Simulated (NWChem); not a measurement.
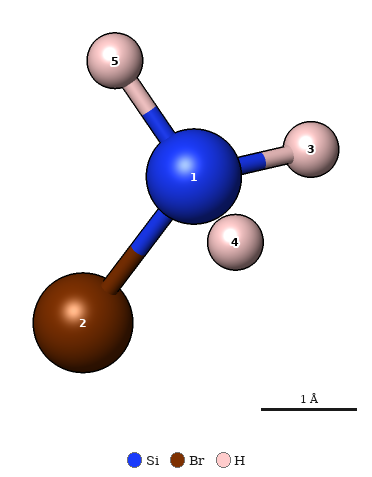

*The structure (ball-and-stick view, seen at a tilt; atoms are numbered from 1 in the order of the input). Sticks are drawn by distance; a stretched bond gets none, so the picture shows separate pieces.*

SiH3Br: single-point calculation (part 1 of 2)

SiH3Br, computed with HF/def2-TZVP, RHF (NWChem 7.3.0).

A bond length was changed on purpose from its optimised value.

Input:
```
start a
memory total 2200 mb
charge 0
geometry units atomic noautosym nocenter noautoz
  Si -0.00754757  0.55239340  0.57535546
  Br  3.77273616 -0.88612282  1.68362314
  H  -1.74067209  0.24763727  2.75056251
  H  -1.18211818 -1.38205120 -2.27196103
  H   0.24172621  3.25368131 -0.10946239
end
basis "ao basis" spherical bse
  * library def2-TZVP
end
scf
  singlet
  rhf
  thresh 1e-08
  maxiter 80
end
task scf energy
```

Run on 1 thread of Intel Xeon @ 2.50GHz (Skylake/Cascade Lake), 12 GiB of memory available, shared host.

Command:
```bash
nwchem a.nw > a.out
```

Log:
```
Northwest Computational Chemistry Package (NWChem) 7.3.0
             --------------------------------------------------------

           Job information
           ---------------

    nwchem branch   = 7.3.0
    use scalapack   = T
    input           = a.nw
    prefix          = a.
    data base       = ./a.db
    status          = startup
    nproc           =        1

           Memory information
           ------------------

    heap     =     72089594 doubles =      550.0 Mbytes
    stack    =     72089599 doubles =      550.0 Mbytes
    global   =    144179200 doubles =     1100.0 Mbytes (distinct from heap & stack)
    total    =    288358393 doubles =     2200.0 Mbytes
    verify   = yes
    hardfail = no

           Directory information
           ---------------------

  0 permanent = .
  0 scratch   = .

                                NWChem Input Module
                                -------------------

                             Geometry "geometry" -> ""
                             -------------------------

 Output coordinates in a.u. (scale by  1.000000000 to convert to a.u.)

  No.       Tag          Charge          X              Y              Z
 ---- ---------------- ---------- -------------- -------------- --------------
    1 Si                  14.0000    -0.00754757     0.55239340     0.57535546
    2 Br                  35.0000     3.77273616    -0.88612282     1.68362314
    3 H                    1.0000    -1.74067209     0.24763727     2.75056251
    4 H                    1.0000    -1.18211818    -1.38205120    -2.27196103
    5 H                    1.0000     0.24172621     3.25368131    -0.10946239

      Atomic Mass
      -----------

      Si                27.976930
      Br                79.916500
      H                  1.007825

 Effective nuclear repulsion energy (a.u.)     149.0116036880

            Nuclear Dipole moment (a.u.)
            ----------------------------
        X                 Y               Z
 ---------------- ---------------- ----------------
   129.2590355600   -21.1615237200    67.3509254300

            XYZ format geometry
            -------------------
     5
 geometry
 Si                   -0.00399400     0.29231402     0.30446502
 Br                    1.99644614    -0.46891604     0.89093506
 H                    -0.92112407     0.13104401     1.45553510
 H                    -0.62555005    -0.73135005    -1.20227009
 H                     0.12791601     1.72177412    -0.05792501

 ==============================================================================
                                internuclear distances
 ------------------------------------------------------------------------------
       center one      |      center two      | atomic units |       a.u.
 ------------------------------------------------------------------------------
    2 Br               |   1 Si               |     4.19382  |     4.19382
    3 H                |   1 Si               |     2.79788  |     2.79788
    5 H                |   1 Si               |     2.79787  |     2.79787
 ------------------------------------------------------------------------------
                         number of included internuclear distances:          3
 ==============================================================================

 ==============================================================================
                                 internuclear angles
 ------------------------------------------------------------------------------
        center 1       |       center 2       |       center 3       |  degrees
 ------------------------------------------------------------------------------
    2 Br               |   1 Si               |   3 H                |   108.39
    2 Br               |   1 Si               |   5 H                |   108.39
    3 H                |   1 Si               |   5 H                |   110.53
 ------------------------------------------------------------------------------
                            number of included internuclear angles:          3
 ==============================================================================

 Summary of "ao basis" -> "" (spherical)
 ------------------------------------------------------------------------------
       Tag                 Description            Shells   Functions and Types
 ---------------- ------------------------------  ------  ---------------------
 *                         def2-TZVP                  on all atoms

                      Basis "ao basis" -> "ao basis" (spherical)
                      -----
  [basis functions not shown]

 Summary of "ao basis" -> "ao basis" (spherical)
 ------------------------------------------------------------------------------
       Tag                 Description            Shells   Functions and Types
 ---------------- ------------------------------  ------  ---------------------
 Si                        def2-TZVP                13       37   5s5p2d1f
 Br                        def2-TZVP                16       48   6s5p4d1f
 H                         def2-TZVP                 4        6   3s1p

                                 NWChem SCF Module
                                 -----------------

  ao basis        = "ao basis"
  functions       =   103
  atoms           =     5
  closed shells   =    26
  open shells     =     0
  charge          =   0.00
  wavefunction    = RHF
  input vectors   = atomic
  output vectors  = ./a.movecs
  use symmetry    = F
  symmetry adapt  = F

 Summary of "ao basis" -> "ao basis" (spherical)
 ------------------------------------------------------------------------------
       Tag                 Description            Shells   Functions and Types
 ---------------- ------------------------------  ------  ---------------------
 Si                        def2-TZVP                13       37   5s5p2d1f
 Br                        def2-TZVP                16       48   6s5p4d1f
 H                         def2-TZVP                 4        6   3s1p

 Forming initial guess at       0.1s

      Superposition of Atomic Density Guess
      -------------------------------------

 Sum of atomic energies:       -2862.73383817

      Non-variational initial energy
      ------------------------------

 Total energy =   -2863.022159
 1-e energy   =   -4281.179855
 2-e energy   =    1269.146093
 HOMO         =      -0.332081
 LUMO         =       0.019743

 Starting SCF solution at       3.0s

 ----------------------------------------------
         Quadratically convergent ROHF

 Convergence threshold     :          1.000E-08
 Maximum no. of iterations :           80
 Final Fock-matrix accuracy:          1.000E-10
 ----------------------------------------------

              iter       energy          gnorm     gmax       time
             ----- ------------------- --------- --------- --------
                 1    -2863.0765950876  4.99D-01  1.42D-01      7.8
                 2    -2863.1018830859  2.21D-01  4.92D-02     12.1
                 3    -2863.1060098578  1.57D-02  3.89D-03     21.0
                 4    -2863.1060335082  9.82D-05  1.86D-05     36.6
                 5    -2863.1060335093  8.92D-09  2.02D-09     65.3

       Final RHF  results
       ------------------

         Total SCF energy =  -2863.106033509268
      One-electron energy =  -4282.484432354041
      Two-electron energy =   1270.366795156789
 Nuclear repulsion energy =    149.011603687984

        Time for solution =     62.3s

             Final eigenvalues
             -----------------

              1
    1 -490.0225
    2  -68.8516
    3  -65.1655
    4  -58.5203
    5  -58.5195
    6  -58.5195
    7   -9.8392
    8   -7.4497
    9   -7.4455
   10   -7.4454
   11   -6.1929
   12   -4.2999
   13   -4.2989
   14   -4.2984
   15   -3.1916
   16   -3.1894
   17   -3.1893
   18   -3.1841
   19   -3.1841
   20   -1.0227
   21   -0.7141
   22   -0.5282
   23   -0.5026
   24   -0.4677
   25   -0.4258
   26   -0.4070
   27    0.0948
   28    0.1030
   29    0.1489
   30    0.1524
   31    0.2540
   32    0.2562
   33    0.2708
   34    0.2844
   35    0.3138
   36    0.3188

                       ROHF Final Molecular Orbital Analysis
                       -------------------------------------

 Vector   17  Occ=2.000000D+00  E=-3.189300D+00
              MO Center=  2.0D+00, -4.7D-01,  8.9D-01, r^2= 1.2D-01
   Bfn.  Coefficient  Atom+Function         Bfn.  Coefficient  Atom+Function
  ----- ------------  ---------------      ----- ------------  ---------------
    63      0.547885  2 Br d  2              59      0.409158  2 Br d -2
    62      0.399718  2 Br d  1              60      0.352851  2 Br d -1
    61     -0.277617  2 Br d  0

 Vector   18  Occ=2.000000D+00  E=-3.184102D+00
              MO Center=  2.0D+00, -4.7D-01,  8.9D-01, r^2= 1.2D-01
   Bfn.  Coefficient  Atom+Function         Bfn.  Coefficient  Atom+Function
  ----- ------------  ---------------      ----- ------------  ---------------
    61      0.716199  2 Br d  0              63      0.400089  2 Br d  2
    59     -0.278160  2 Br d -2              62      0.277300  2 Br d  1

 Vector   19  Occ=2.000000D+00  E=-3.184102D+00
              MO Center=  2.0D+00, -4.7D-01,  8.9D-01, r^2= 1.2D-01
   Bfn.  Coefficient  Atom+Function         Bfn.  Coefficient  Atom+Function
  ----- ------------  ---------------      ----- ------------  ---------------
    60      0.823504  2 Br d -1              62     -0.257851  2 Br d  1
    59     -0.250024  2 Br d -2              65      0.162049  2 Br d -1

 Vector   20  Occ=2.000000D+00  E=-1.022683D+00
              MO Center=  1.8D+00, -3.9D-01,  8.3D-01, r^2= 1.1D+00
   Bfn.  Coefficient  Atom+Function         Bfn.  Coefficient  Atom+Function
  ----- ------------  ---------------      ----- ------------  ---------------
    42      0.618359  2 Br s                 43      0.528727  2 Br s
    41     -0.401445  2 Br s                 40     -0.257757  2 Br s

 Vector   21  Occ=2.000000D+00  E=-7.141100D-01
              MO Center=  1.1D-01,  4.1D-01,  5.0D-01, r^2= 2.6D+00
   Bfn.  Coefficient  Atom+Function         Bfn.  Coefficient  Atom+Function
  ----- ------------  ---------------      ----- ------------  ---------------
     4      0.518979  1 Si s                  3     -0.314848  1 Si s
     5      0.206607  1 Si s                 42     -0.182191  2 Br s
    43     -0.163866  2 Br s

 Vector   22  Occ=2.000000D+00  E=-5.282150D-01
              MO Center= -2.0D-02,  6.0D-01,  6.1D-01, r^2= 2.5D+00
   Bfn.  Coefficient  Atom+Function         Bfn.  Coefficient  Atom+Function
  ----- ------------  ---------------      ----- ------------  ---------------
    87     -0.213084  3 H  s                 99      0.213085  5 H  s
    16      0.203097  1 Si py                17     -0.193228  1 Si pz

 Vector   23  Occ=2.000000D+00  E=-5.026154D-01
              MO Center=  1.2D+00, -9.9D-02,  7.4D-01, r^2= 3.0D+00
   Bfn.  Coefficient  Atom+Function         Bfn.  Coefficient  Atom+Function
  ----- ------------  ---------------      ----- ------------  ---------------
    53      0.372096  2 Br px                47     -0.242319  2 Br px
    50      0.204182  2 Br px                15     -0.179745  1 Si px
    55      0.179410  2 Br pz                56      0.173114  2 Br px
    16      0.160925  1 Si py
```

Timing: the NWChem run behind this (5 atoms in its input) took 66 s (wall time) on one thread of Intel Xeon Platinum 8259CL (Skylake/Cascade Lake). The machine was shared, so the time is rough.
